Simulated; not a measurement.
## Run report: TiH2ClF3, geometry relaxation

- system: TiH2ClF3
- method: RKS BLYP-D4/def2-mTZVP

The input holds or restrains some coordinates. It belongs to a series of runs on one base structure; here: pulled along the bonds that form and break, towards end A.

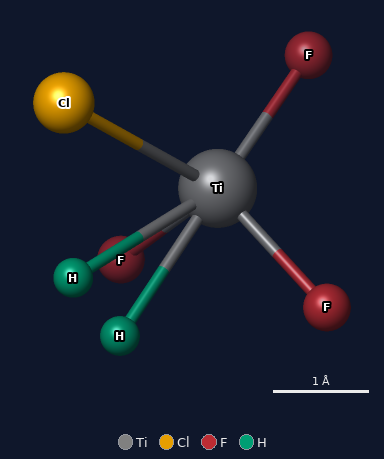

The starting structure (ball-and-stick view, seen at a tilt). Sticks mark near contacts. Bond lengths as drawn: Cl–Ti 2.72 Å, F–Ti 1.83 Å and H–Ti 2.00 to 2.28 Å.

The input:
```yaml
crystal:
  periodic: [false, false, false]
  atoms:
    - { symbol: Ti, position_ang: [0.0, 0.0, 0.0] }
    - { symbol: Cl, position_ang: [0.0, 0.0, 2.72] }
    - { symbol: F, position_ang: [1.7257, 0.0, -0.6094] }
    - { symbol: F, position_ang: [-0.8619, 1.4933, -0.6094] }
    - { symbol: F, position_ang: [-0.8619, -1.4933, -0.6094] }
    - { symbol: H, position_ang: [-1.898, 0.0, 0.6306] }
    - { symbol: H, position_ang: [-1.5955, 0.0, 1.6317] }
basis:
  gaussian: { orbitals: def2-mTZVP }
hamiltonian:
  xc: blyp
  dispersion: d4
relax:
  f_tol: 0.15
  max_steps: 25
  restrain:
    - { distance: [0, 5], at: 2.9, k: 30.0 }
    - { distance: [6, 1], at: 2.57, k: 30.0 }
    - { distance: [0, 1], at: 2.37, k: 30.0 }
    - { distance: [6, 5], at: 0.66, k: 30.0 }
```

Run as:
```bash
dft run input.yaml --threads 4 --pin off --max-ram 5120MiB --backend cpu --events-out ev --progress --plain --runs-dir out
```

What the program printed:
```
The last accepted step is kept in [file] (removed where the run ends without a failure and the disk answers)
Engine: dft, aarch64-unknown-linux-gnu
Functional definition: BLYP
  parameter beta = 0.0042
  parameter a = 0.04918
  parameter b = 0.132
  parameter c = 0.2533
  parameter d = 0.349
  exchange = b88_x(beta = beta)
  correlation = lyp_c(a = a, b = b, c = c, d = d)
1088 factors; their error is unknown
mean field evaluation 1: about -43820.0970 eV, gradient 8.0e1 eV
mean field evaluation 2: about -43165.7711 eV, gradient 6.2e2 eV
mean field evaluation 4: about -43819.7625 eV, gradient 8.4e1 eV
mean field evaluation 8: about -43830.4510 eV, gradient 4.8e-2 eV
mean field -43830.43793707 eV, -1610.7388848493 hartree, gradient 2.0e-5 eV, S^2 0.000000; 0 other end points of the search recorded, 0 dependent functions left out
the calculation of the forces begins
reference -43830.43828815 eV, -1610.7388977516 hartree; 34, 34 occupied and 84, 84 virtual orbitals, 1088 factors
relax step   1: F+E_penalty+E_count = -43830.77385447 eV  Δ(F+E_penalty+E_count) = +0.000e0 eV  max|allowed force component| = 3.249e0 eV/Å  E_restraint = 22.33835346 eV  max|allowed force component, restraints' pulls added| = 2.512e1 eV/Å  Δτ_max = 0.0000 Å  (58 SCF iters, accepted)
  distance Ti 0 - H 5 = 2.0000 Å
  distance H 6 - Cl 1 = 1.9313 Å
  distance Ti 0 - Cl 1 = 2.7200 Å
  distance H 6 - H 5 = 1.0458 Å
these checks for a lower state are left out or cut short: starts, cluster_reference, orbital_swaps, neighbouring_geometries, increment
1088 factors; their error is unknown
mean field evaluation 16: about -43831.2434 eV, gradient 1.7e0 eV
mean field -43831.23658141 eV, -1610.7682344874 hartree, gradient 2.2e-5 eV, S^2 0.000000; 0 other end points of the search recorded, 0 dependent functions left out
the calculation of the forces begins
reference -43831.23693306 eV, -1610.7682474105 hartree; 34, 34 occupied and 84, 84 virtual orbitals, 1088 factors
relax step   2: F+E_penalty+E_count = -43831.53998526 eV  Δ(F+E_penalty+E_count) = -7.661e-1 eV  max|allowed force component| = 3.187e0 eV/Å  E_restraint = 9.95023859 eV  max|allowed force component, restraints' pulls added| = 1.535e1 eV/Å  Δτ_max = 0.1948 Å  (41 SCF iters, accepted)
  distance Ti 0 - H 5 = 2.2793 Å
  distance H 6 - Cl 1 = 2.1595 Å
  distance Ti 0 - Cl 1 = 2.6545 Å
  distance H 6 - H 5 = 0.8291 Å
these checks for a lower state are left out or cut short: starts, cluster_reference, orbital_swaps, neighbouring_geometries, increment
1088 factors; their error is unknown
mean field evaluation 32: about -43831.5468 eV, gradient 2.2e-5 eV
mean field -43831.54675787 eV, -1610.7796332624 hartree, gradient 2.2e-5 eV, S^2 0.000000; 0 other end points of the search recorded, 0 dependent functions left out
the calculation of the forces begins
reference -43831.54711291 eV, -1610.7796463096 hartree; 34, 34 occupied and 84, 84 virtual orbitals, 1088 factors
relax step   3: F+E_penalty+E_count = -43831.84798092 eV  Δ(F+E_penalty+E_count) = -3.080e-1 eV  max|allowed force component| = 5.377e0 eV/Å  E_restraint = 2.38572761 eV  max|allowed force component, restraints' pulls added| = 1.014e1 eV/Å  Δτ_max = 0.1949 Å  (40 SCF iters, accepted)
  distance Ti 0 - H 5 = 2.5676 Å
  distance H 6 - Cl 1 = 2.4086 Å
  distance Ti 0 - Cl 1 = 2.5146 Å
  distance H 6 - H 5 = 0.6998 Å
these checks for a lower state are left out or cut short: starts, cluster_reference, orbital_swaps, neighbouring_geometries, increment
1088 factors; their error is unknown
mean field -43832.02486033 eV, -1610.7972032036 hartree, gradient 1.6e-5 eV, S^2 0.000000; 0 other end points of the search recorded, 0 dependent functions left out
the calculation of the forces begins
reference -43832.02521641 eV, -1610.7972162894 hartree; 34, 34 occupied and 84, 84 virtual orbitals, 1088 factors
relax step   4: F+E_penalty+E_count = -43832.32971542 eV  Δ(F+E_penalty+E_count) = -4.817e-1 eV  max|allowed force component| = 4.572e0 eV/Å  E_restraint = 0.19161071 eV  max|allowed force component, restraints' pulls added| = 4.453e0 eV/Å  Δτ_max = 0.1949 Å  (35 SCF iters, accepted)
  distance Ti 0 - H 5 = 2.7948 Å
  distance H 6 - Cl 1 = 2.5362 Å
  distance Ti 0 - Cl 1 = 2.3782 Å
  distance H 6 - H 5 = 0.6823 Å
these checks for a lower state are left out or cut short: starts, cluster_reference, orbital_swaps, neighbouring_geometries, increment
1088 factors; their error is unknown
mean field -43832.46691246 eV, -1610.8134483199 hartree, gradient 2.7e-5 eV, S^2 0.000000; 0 other end points of the search recorded, 0 dependent functions left out
the calculation of the forces begins
reference -43832.46726792 eV, -1610.8134613827 hartree; 34, 34 occupied and 84, 84 virtual orbitals, 1088 factors
relax step   5: F+E_penalty+E_count = -43832.77123428 eV  Δ(F+E_penalty+E_count) = -4.415e-1 eV  max|allowed force component| = 1.977e0 eV/Å  E_restraint = 0.07004971 eV  max|allowed force component, restraints' pulls added| = 2.482e0 eV/Å  Δτ_max = 0.1948 Å  (40 SCF iters, accepted)
  distance Ti 0 - H 5 = 2.9153 Å
  distance H 6 - Cl 1 = 2.5986 Å
  distance Ti 0 - Cl 1 = 2.3215 Å
  distance H 6 - H 5 = 0.6956 Å
these checks for a lower state are left out or cut short: starts, cluster_reference, orbital_swaps, neighbouring_geometries, increment
1088 factors; their error is unknown
mean field -43832.50668952 eV, -1610.8149100999 hartree, gradient 2.4e-5 eV, S^2 0.000000; 0 other end points of the search recorded, 0 dependent functions left out
the calculation of the forces begins
reference -43832.50703733 eV, -1610.8149228814 hartree; 34, 34 occupied and 84, 84 virtual orbitals, 1088 factors
relax step   6: F+E_penalty+E_count = -43832.81943534 eV  Δ(F+E_penalty+E_count) = -4.820e-2 eV  max|allowed force component| = 1.791e0 eV/Å  E_restraint = 0.07883754 eV  max|allowed force component, restraints' pulls added| = 1.462e0 eV/Å  Δτ_max = 0.2000 Å  (39 SCF iters, accepted)
  distance Ti 0 - H 5 = 2.8925 Å
  distance H 6 - Cl 1 = 2.5822 Å
  distance Ti 0 - Cl 1 = 2.3275 Å
  distance H 6 - H 5 = 0.7170 Å
these checks for a lower state are left out or cut short: starts, cluster_reference, orbital_swaps, neighbouring_geometries, increment
1088 factors; their error is unknown
mean field evaluation 64: about -43832.5578 eV, gradient 2.0e-5 eV
mean field -43832.55784695 eV, -1610.8167901005 hartree, gradient 2.0e-5 eV, S^2 0.000000; 0 other end points of the search recorded, 0 dependent functions left out
the calculation of the forces begins
reference -43832.55819872 eV, -1610.8168030281 hartree; 34, 34 occupied and 84, 84 virtual orbitals, 1088 factors
relax step   7: F+E_penalty+E_count = -43832.86567429 eV  Δ(F+E_penalty+E_count) = -4.624e-2 eV  max|allowed force component| = 1.228e0 eV/Å  E_restraint = 0.06487322 eV  max|allowed force component, restraints' pulls added| = 5.832e-2 eV/Å  Δτ_max = 0.1413 Å  (40 SCF iters, accepted)
```

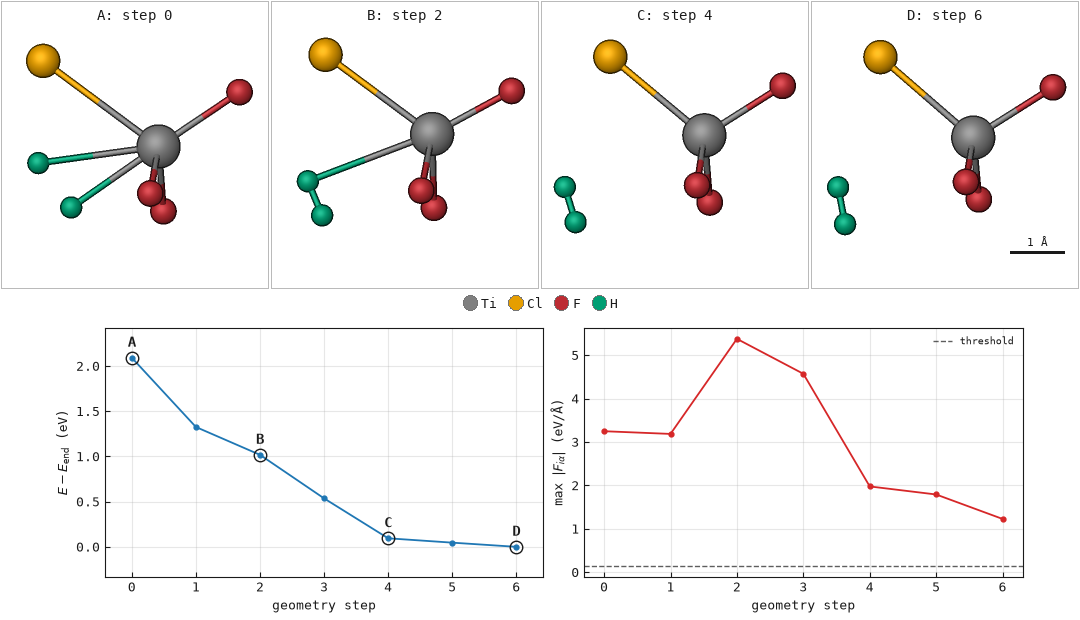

Frames of the restrained relaxation (ball-and-stick view, seen on its broad side) above the curves, on which the letters mark them (the first geometry is step 0 here and step 1 in the log).

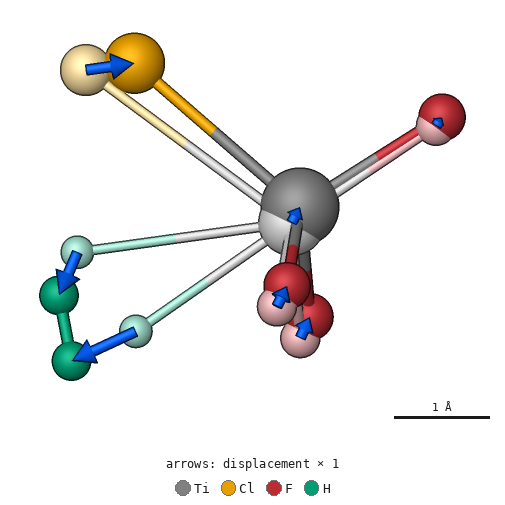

Start (faint) and end (solid) with the displacements as blue arrows, at true length (ball-and-stick view, seen on its broad side). The two geometries are laid on each other by the best rigid fit. The largest move after the best rigid fit is that of H6, 0.75 Å. By element the largest moves are H 0.75 Å, Cl 0.52 Å, F 0.25 Å, Ti 0.19 Å. Among the contacts that change: Ti1–H6 2.000 → 2.902 Å, Ti1–H7 2.282 → 2.705 Å, Ti1–Cl2 2.720 → 2.328 Å, H6–H7 1.046 → 0.710 Å. New bonds form: H6–H7 (1.05 → 0.71 Å). Bonds break: Ti1–H6 (2.00 → 2.90 Å). Among the angles that change: Cl2–Ti1–F3 109.4° → 106.7°. The energy falls by 2.092 eV in 6 geometry steps. Largest force component: 3.2 eV/Å at the start, 1.2 eV/Å at the end. (Atoms are counted from 1 in the order of the input.)

```
  distance Ti 0 - H 5 = 2.9018 Å
  distance H 6 - Cl 1 = 2.5781 Å
  distance Ti 0 - Cl 1 = 2.3277 Å
  distance H 6 - H 5 = 0.7097 Å
1088 factors; their error is unknown
mean field -43832.55784695 eV, -1610.8167901005 hartree, gradient 2.0e-5 eV, S^2 0.000000; 1 other end points of the search recorded, 0 dependent functions left out
the calculation of the forces begins
reference -43832.55819872 eV, -1610.8168030281 hartree; 34, 34 occupied and 84, 84 virtual orbitals, 1088 factors
Total energy: -43832.86602607 eV, -1610.8281154743 hartree
Atom 0 at     0.188416    -0.000105     0.033703 Å, force     0.133108     0.000781     1.228096 eV/Å
Atom 1 at     0.350428    -0.000048     2.355799 Å, force     0.111357    -0.000267    -1.171476 eV/Å
Atom 2 at     1.842181    -0.000003    -0.591612 Å, force    -0.021961     0.000008    -0.035406 eV/Å
Atom 3 at    -0.616815     1.464526    -0.560565 Å, force     0.039183    -0.058321     0.007590 eV/Å
Atom 4 at    -0.616754    -1.464554    -0.561082 Å, force     0.038770     0.057886     0.007961 eV/Å
Atom 5 at    -2.556505    -0.000864     0.974806 Å, force    -1.058828    -0.003740    -1.099669 eV/Å
Atom 6 at    -2.082551     0.001049     1.503051 Å, force     0.758371     0.003652     1.062905 eV/Å
Dipole moment:    -0.086544    -0.000107    -0.036277 e Å
```

Trajectory as extended XYZ (Å, eV, eV/Å), 7 frames, from step=1 to step=7:
```
7
Properties=species:S:1:pos:R:3:forces:R:3 step=1 energy=-43830.77385
Ti    0.0000    0.0000    0.0000   -0.9958   0.0000   0.8647
Cl    0.0000    0.0000    2.7200    0.6023   0.0000  -1.4935
F     1.7257    0.0000   -0.6094   -1.2482   0.0000   0.4696
F    -0.8619    1.4933   -0.6094    1.1836  -0.9352   0.0967
F    -0.8619   -1.4933   -0.6094    1.1836   0.9352   0.0967
H    -1.8980    0.0000    0.6306    0.0465   0.0000   3.2146
H    -1.5955    0.0000    1.6317   -0.7720   0.0000  -3.2488
7
Properties=species:S:1:pos:R:3:forces:R:3 step=2 energy=-43831.53999
Ti    0.1117    0.0000    0.0336   -3.1865   0.0000   1.0981
Cl    0.0990    0.0000    2.6880    0.8298   0.0000  -1.9343
F     1.7413    0.0000   -0.6147    0.1344   0.0000  -0.0400
F    -0.8424    1.4740   -0.6030    1.5400  -1.4520   0.5269
F    -0.8424   -1.4740   -0.6030    1.5400   1.4520   0.5269
H    -2.0522    0.0000    0.7497    0.2113   0.0000   1.5669
H    -1.7065    0.0000    1.5034   -1.0689   0.0000  -1.7444
7
Properties=species:S:1:pos:R:3:forces:R:3 step=3 energy=-43831.84798
Ti    0.2277    0.0000    0.0872   -5.3767   0.0000   1.1583
Cl    0.2289    0.0000    2.6018    0.5880   0.0000  -2.1142
F     1.7686    0.0000   -0.6260    1.8428   0.0000  -0.7326
F    -0.8050    1.4377   -0.5844    1.7804  -1.5951   0.8380
F    -0.8050   -1.4377   -0.5844    1.7804   1.5951   0.8380
H    -2.2306    0.0000    0.8283   -1.1972   0.0000  -1.5732
H    -1.8764    0.0000    1.4318    0.5824   0.0000   1.5857
7
Properties=species:S:1:pos:R:3:forces:R:3 step=4 energy=-43832.32971
Ti    0.2682    0.0000    0.1099   -4.5717   0.0000   0.6786
Cl    0.3187    0.0000    2.4875    0.3728   0.0000  -1.6017
F     1.8061    0.0000   -0.6251    1.7463   0.0000  -0.6848
F    -0.7451    1.4129   -0.5607    1.4484  -1.2403   0.7710
F    -0.7451   -1.4129   -0.5607    1.4484   1.2403   0.7710
H    -2.4157    0.0000    0.8895   -1.8510   0.0000  -2.0524
H    -1.9789    0.0000    1.4137    1.4067   0.0000   2.1183
7
Properties=species:S:1:pos:R:3:forces:R:3 step=5 energy=-43832.77123
Ti    0.2368    0.0000    0.0454   -1.9769   0.0000   0.5731
Cl    0.3498    0.0000    2.3642    0.1675   0.0000  -1.1693
F     1.8649    0.0000   -0.5629    0.7341   0.0000  -0.3077
F    -0.6510    1.4420   -0.6136    0.6909  -0.7746   0.4755
F    -0.6510   -1.4420   -0.6136    0.6909   0.7746   0.4755
H    -2.5231    0.0000    0.9846   -1.3229   0.0000  -1.6893
H    -2.1180    0.0000    1.5500    1.0163   0.0000   1.6422
7
Properties=species:S:1:pos:R:3:forces:R:3 step=6 energy=-43832.81943
Ti    0.1415   -0.0003    0.0236    1.3858   0.0044   1.7912
Cl    0.3907   -0.0005    2.3377   -0.0129  -0.0002  -1.1367
F     1.8192    0.0001   -0.5823   -0.3870  -0.0003  -0.0226
F    -0.6210    1.4918   -0.4868   -0.3345   0.4638  -0.3343
F    -0.6208   -1.4919   -0.4880   -0.3369  -0.4677  -0.3351
H    -2.5927   -0.0033    0.9673   -0.9739  -0.0111  -0.7126
H    -2.0085    0.0040    1.3827    0.6593   0.0110   0.7501
7
Properties=species:S:1:pos:R:3:forces:R:3 step=7 energy=-43832.86567
Ti    0.1884   -0.0001    0.0337    0.1331   0.0008   1.2281
Cl    0.3504    0.0000    2.3558    0.1114  -0.0003  -1.1715
F     1.8422    0.0000   -0.5916   -0.0220   0.0000  -0.0354
F    -0.6168    1.4645   -0.5606    0.0392  -0.0583   0.0076
F    -0.6168   -1.4646   -0.5611    0.0388   0.0579   0.0080
H    -2.5565   -0.0009    0.9748   -1.0588  -0.0037  -1.0997
H    -2.0826    0.0010    1.5031    0.7584   0.0037   1.0629
```

Summary:

| quantity | value |
| --- | --- |
| outcome | converged under the restraints of the input |
| total energy | −43832.8660 eV |
| mean-field energy | −43832.5582 eV |
| largest force (length of the vector) at the end, held atoms and coordinates included | 1.527 eV/Å |
| hardware | 4 threads of Arm Neoverse V1, 24 GiB of memory available, shared host |
| wall time | 15 s (CPU time 51 s) |
| peak memory | 0.17 GiB |
